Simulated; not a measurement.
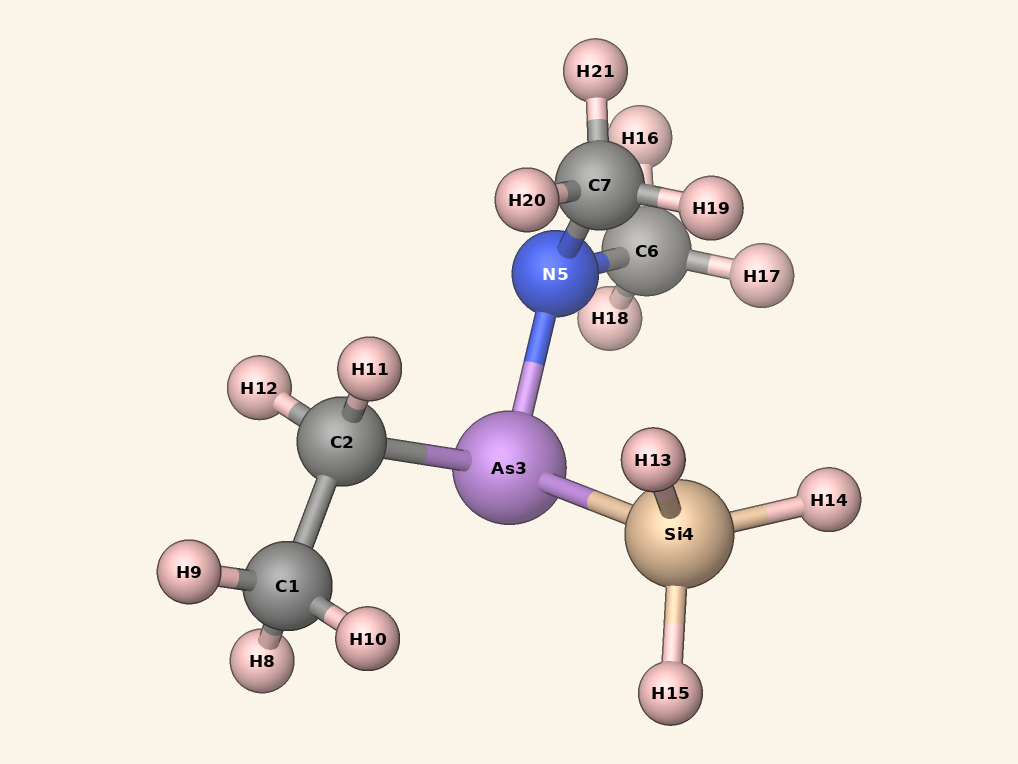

Source: calculation with the program.

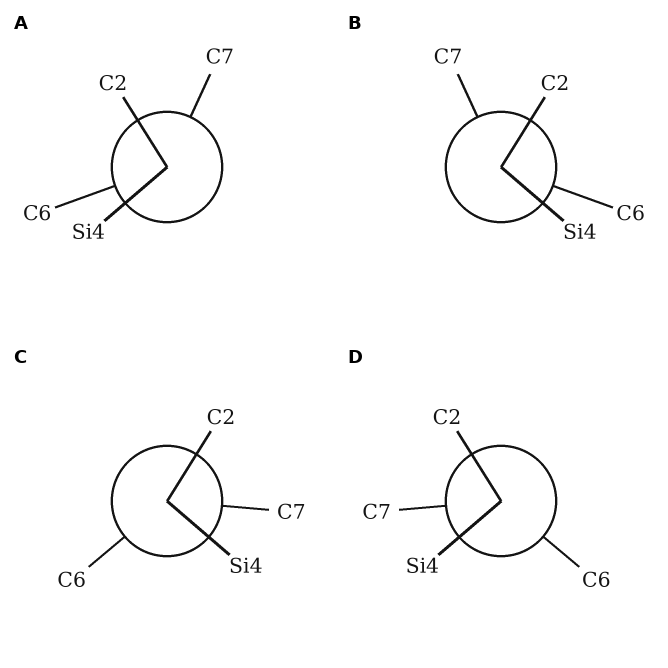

Distant atoms are faded towards the background colour. Bonds that would overlap in a projection are set slightly apart. The species has charge +1 and is a spin doublet. Geometry: the geometry of the neutral molecule.

Which Newman projection shows the view along As3–N5, with As3 in front?

Answer. C. The torsion angle Si4–As3–N5–C6 is 99°, about perpendicular.

Cost: the PBE-D4/def2-TZVPP run behind this (21 atoms in its input) took 6.5 s (wall time) on one NVIDIA H100 GPU, with 4 threads of AMD EPYC 7R13. The host and GPU were shared with other jobs. The program was a development build.
